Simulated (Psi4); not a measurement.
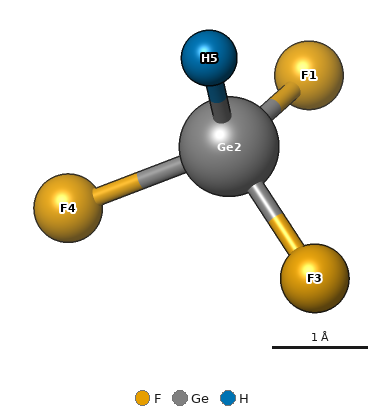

**Figure 1.** The input geometry (ball-and-stick view, seen at a tilt; atoms are numbered from 1 in the order of the input). Sticks mark near contacts. Bond lengths as drawn: F–Ge 1.71 to 1.96 Å and Ge–H 1.52 Å.

Single-point calculation, with input and output: GeHF3

The run: single-point calculation of GeHF3, SMILES [F][GeH]([F])[F]. Method and program: CAM-B3LYP/def2-SVP, RKS (Psi4 1.11).

### The input (calc.py)
```python
import psi4

psi4.set_memory(1600000000)
psi4.set_num_threads(1)
psi4.set_output_file('f3geh.out', False)

with open('f3geh.xyz') as f:
    atoms = ''.join(f.readlines()[2:])
m = psi4.geometry('0 1\n' + atoms + 'symmetry c1')

psi4.set_options({
    'basis': 'def2-SVP',
})

e = psi4.energy('cam-b3lyp', molecule=m)
print(f'cam-b3lyp energy: {e:.10f} Eh')
```

### File f3geh.xyz
```
5
F3GeH
F     -0.129227    -0.593784     1.660132
Ge     0.216173     0.131616     0.153832
F     -0.552527     1.656016     0.165832
F     -0.708100    -0.944000    -1.204000
H      1.705773     0.237616    -0.108568
```

Run on 1 thread of Intel Xeon @ 2.50GHz (Skylake/Cascade Lake), 160 GiB of memory available, shared host.

Launched with:
```bash
python calc.py
```

### What the program printed
```
Psi4 1.11 release

   => Loading Basis Set <=

    Name: DEF2-SVP
    Role: ORBITAL
    Keyword: BASIS

         ---------------------------------------------------------
                                   SCF
                              RKS Reference
                        1 Threads,   1525 MiB Core
         ---------------------------------------------------------

  ==> Geometry <==

    Molecular point group: c1
    Full point group: C1

    Geometry (in Angstrom), charge = 0, multiplicity = 1:

       Center              X                  Y                   Z               Mass
    ------------   -----------------  -----------------  -----------------  -----------------
         F           -0.063233631611    -0.686374314367     1.485195591476    18.998403162730
         GE           0.282166368389     0.039025685633    -0.021104408524    73.921177761000
         F           -0.486533631611     1.563425685633    -0.009104408524    18.998403162730
         F           -0.642106631611    -1.036590314367    -1.378936408524    18.998403162730
         H            1.771766368389     0.145025685633    -0.283504408524     1.007825032230

  Running in c1 symmetry.

  Rotational constants: A =      0.18929  B =      0.16125  C =      0.10705 [cm^-1]
  Rotational constants: A =   5674.76641  B =   4834.11666  C =   3209.25168 [MHz]
  Nuclear repulsion =  317.331028415742310

  Charge       = 0
  Multiplicity = 1
  Electrons    = 60
  Nalpha       = 30
  Nbeta        = 30

  ==> Algorithm <==

  SCF Algorithm Type is DF.
  DIIS enabled.
  MOM disabled.
  Fractional occupation disabled.
  Guess Type is SAD.
  Energy threshold   = 1.00e-06
  Density threshold  = 1.00e-06
  Integral threshold = 1.00e-12

  ==> Primary Basis <==

  Basis Set: DEF2-SVP
    Blend: DEF2-SVP
    Number of shells: 33
    Number of basis functions: 79
    Number of Cartesian functions: 85
    Spherical Harmonics?: true
    Max angular momentum: 2

  ==> DFT Potential <==

   => LibXC <=

    Version 7.1.2

   => Composite Functional: CAM-B3LYP <=

    CAM-B3LYP Hyb-GGA Exchange-Correlation Functional

    Deriv               =              1
    GGA                 =           TRUE
    Meta                =          FALSE

    Exchange Hybrid     =           TRUE
    MP2 Hybrid          =          FALSE

   => Exchange Functionals <=

    0.3500         Becke 88 [omega = 0.3300]
    0.4600   Short-range recipe for B88 functional - erf [omega = 0.3300]

   => Exact (HF) Exchange <=

    0.4600            HF,LR [omega = 0.3300]
    0.1900               HF

   => Correlation Functionals <=

    0.1900   Vosko, Wilk & Nusair (VWN5)
    0.8100   Lee, Yang & Parr

   => LibXC Density Thresholds  <==

    XC_HYB_GGA_XC_CAM_B3LYP:  1.00E-14

   => Molecular Quadrature <=

    Radial Scheme          =       TREUTLER
    Pruning Scheme         =           NONE
    Nuclear Scheme         =       TREUTLER

    Blocking Scheme        =         OCTREE
    BS radius alpha        =              1
    Pruning alpha          =              1
    Radial Points          =             75
    Spherical Points       =            302
    Total Points           =         109036
    Total Blocks           =            885
    Max Points             =            256
    Max Functions          =             77
    Weights Tolerance      =       1.00E-15

   => Loading Basis Set <=

    Name: (DEF2-SVP AUX)
    Role: JKFIT
    Keyword: DF_BASIS_SCF

  ==> Integral Setup <==

  DFHelper Memory: AOs need 0.074 GiB; user supplied 0.943 GiB.
  SCF_SUBTYPE=INCORE selected. In-core MEM_DF algorithm will be used.
  Using in-core AOs.

  ==> MemDFJK: Density-Fitted J/K Matrices <==

    J tasked:                   Yes
    K tasked:                   Yes
    wK tasked:                  Yes
    Omega:                3.300E-01
    Memory [MiB]:               965
    Algorithm:                 Core
    Schwarz Cutoff:           1E-12
    Mask sparsity (%):       2.1791
    Fitting Condition:        1E-10

   => Auxiliary Basis Set <=

  Basis Set: (DEF2-SVP AUX)
    Blend: DEF2-UNIVERSAL-JKFIT
    Number of shells: 141
    Number of basis functions: 515
    Number of Cartesian functions: 670
    Spherical Harmonics?: true
    Max angular momentum: 5

  Cached 100.0% of DFT collocation blocks in 0.175 [GiB].

  Minimum eigenvalue in the overlap matrix is 3.3309312634E-02.
  Reciprocal condition number of the overlap matrix is 9.8361490295E-03.
    Using symmetric orthogonalization.

  ==> Pre-Iterations <==

  SCF Guess: Superposition of Atomic Densities via on-the-fly atomic UHF (no occupation information).

   -------------------------
    Irrep   Nso     Nmo
   -------------------------
     A         79      79
   -------------------------
    Total      79      79
   -------------------------

  ==> Iterations <==

                           Total Energy        Delta E     RMS |[F,P]|

   @DF-RKS iter SAD: -2372.83694143179855   -2.37284e+03   0.00000e+00
   @DF-RKS iter   1: -2375.70026588060000   -2.86332e+00   2.88361e-02 ADIIS/DIIS
   @DF-RKS iter   2: -2375.41748607527279    2.82780e-01   3.80196e-02 ADIIS/DIIS
   @DF-RKS iter   3: -2376.76133272890775   -1.34385e+00   1.49777e-03 ADIIS/DIIS
   @DF-RKS iter   4: -2376.76152683466944   -1.94106e-04   1.46701e-03 ADIIS/DIIS
   @DF-RKS iter   5: -2376.76575879178108   -4.23196e-03   8.48522e-05 DIIS
   @DF-RKS iter   6: -2376.76576670239501   -7.91061e-06   6.96027e-05 DIIS
   @DF-RKS iter   7: -2376.76577680768878   -1.01053e-05   4.04623e-06 DIIS
   @DF-RKS iter   8: -2376.76577691441571   -1.06727e-07   6.76323e-07 DIIS
  Energy and wave function converged.

  ==> Post-Iterations <==

   Electrons on quadrature grid:
      Ntotal   =   59.9999278907 ; deviation = -7.211e-05

    Orbital Energies [Eh]
    ---------------------

    Doubly Occupied:

       1A   -398.885859     2A    -49.940518     3A    -44.477738
       4A    -44.476872     5A    -44.476091     6A    -24.779996
       7A    -24.779944     8A    -24.730441     9A     -6.407137
      10A     -4.583778    11A     -4.583557    12A     -4.580046
      13A     -1.422036    14A     -1.414305    15A     -1.404880
      16A     -1.403433    17A     -1.403016    18A     -1.258507
      19A     -1.231392    20A     -1.168493    21A     -0.682724
      22A     -0.566235    23A     -0.561837    24A     -0.544808
      25A     -0.510321    26A     -0.501290    27A     -0.500675
      28A     -0.466880    29A     -0.447157    30A     -0.445391

    Virtual:

      31A     -0.014363    32A      0.050169    33A      0.054781
      34A      0.136338    35A      0.185345    36A      0.325504
      37A      0.368571    38A      0.376035    39A      0.464566
      40A      0.469888    41A      0.476663    42A      0.637392
      43A      0.693850    44A      0.839548    45A      1.223407
      46A      1.230114    47A      1.240172    48A      1.260432
      49A      1.267532    50A      1.284864    51A      1.349634
      52A      1.359536    53A      1.417600    54A      1.598010
      55A      1.598892    56A      1.721222    57A      1.731225
      58A      1.821994    59A      1.882390    60A      2.269371
      61A      2.373385    62A      2.398798    63A      2.404229
      64A      2.590435    65A      3.096686    66A      3.117017
      67A      3.124240    68A      3.129200    69A      3.136807
      70A      3.147038    71A      3.169396    72A      3.184933
      73A      3.200600    74A      3.255635    75A      3.302220
      76A      3.303999    77A      3.319134    78A      3.494579
      79A      3.630626

    Final Occupation by Irrep:
              A
    DOCC [    30 ]
    NA   [    30 ]
    NB   [    30 ]

  @DF-RKS Final Energy: -2376.76577691441571

   => Energetics <=

    Nuclear Repulsion Energy =            317.3310284157423098
    One-Electron Energy =               -3943.9686722092237687
    Two-Electron Energy =                1335.3505214495758082
    DFT Exchange-Correlation Energy =     -85.4786545705099314
    Empirical Dispersion Energy =           0.0000000000000000
    VV10 Nonlocal Energy =                  0.0000000000000000
    Total Energy =                      -2376.7657769144157101

Computation Completed

Properties will be evaluated at   0.000000,   0.000000,   0.000000 [a0]

Properties computed using the SCF density matrix

 Multipole Moments:

 ------------------------------------------------------------------------------------
     Multipole            Electronic (a.u.)      Nuclear  (a.u.)        Total (a.u.)
 ------------------------------------------------------------------------------------

 L = 1.  Multiply by 2.5417464519 to convert [e a0] to [Debye]
 Dipole X            :          1.0011346            0.1402651            1.1413997
 Dipole Y            :          0.3661390           -0.0793739            0.2867651
 Dipole Z            :          0.2685574           -0.1595921            0.1089652
 Magnitude           :                                                    1.1819057

 ------------------------------------------------------------------------------------

	total time  =          5 seconds =       0.08 minutes
```

### Standard output
```
cam-b3lyp energy: -2376.7657769144 Eh
```

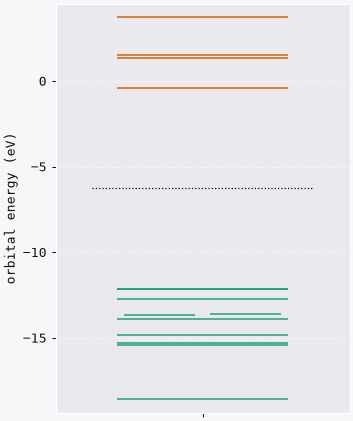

**Figure 2.** Orbital energies near the frontier; the dotted line parts filled from empty levels, and levels within 0.02 eV of each other stand side by side. Highest filled −12.12 eV, lowest empty −0.39 eV, 11.73 eV apart.

### Results in brief

```json
{"quantity": "outcome", "value": "converged"}
{"quantity": "total energy", "value": "−2376.765777 hartree"}
{"quantity": "basis functions", "value": "79"}
{"quantity": "HOMO", "value": "−12.12 eV"}
{"quantity": "LUMO", "value": "−0.39 eV"}
{"quantity": "dipole moment", "value": "3.00 D"}
{"quantity": "wall time", "value": "6.6 s"}
{"quantity": "peak memory", "value": "0.47 GiB"}
```
